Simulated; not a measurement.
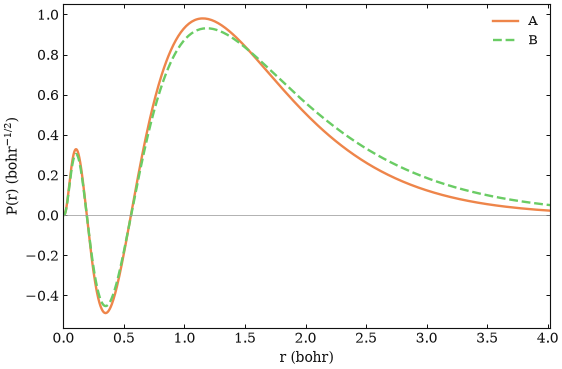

Two charge states of gold were computed: Au³⁺ in [Xe] 4f14 5d8 (both spins equally filled); Au⁵⁺ in [Xe] 4f14 5d6 (both spins equally filled). All numbers are computed, not measured: scalar-relativistic Kohn-Sham, PBE, spin-polarised, spherical densities, finite nucleus (the in-house radial solver).

The plot shows P(r) = r R(r) of the 5d down orbital in both runs (large components where relativistic).

Which curve belongs to which run?

A is Au⁵⁺ in [Xe] 4f14 5d6 (both spins equally filled) (⟨r⟩ = 1.34 bohr, eigenvalue −70.3 eV); B is Au³⁺ in [Xe] 4f14 5d8 (both spins equally filled) (⟨r⟩ = 1.43 bohr, eigenvalue −40.6 eV). Fewer electrons screen less, so the orbital shrinks.

Cost: of two timed runs behind this, the shorter needed 0.28 s of wall time and the longer 0.29 s, on one thread (processor not recorded).
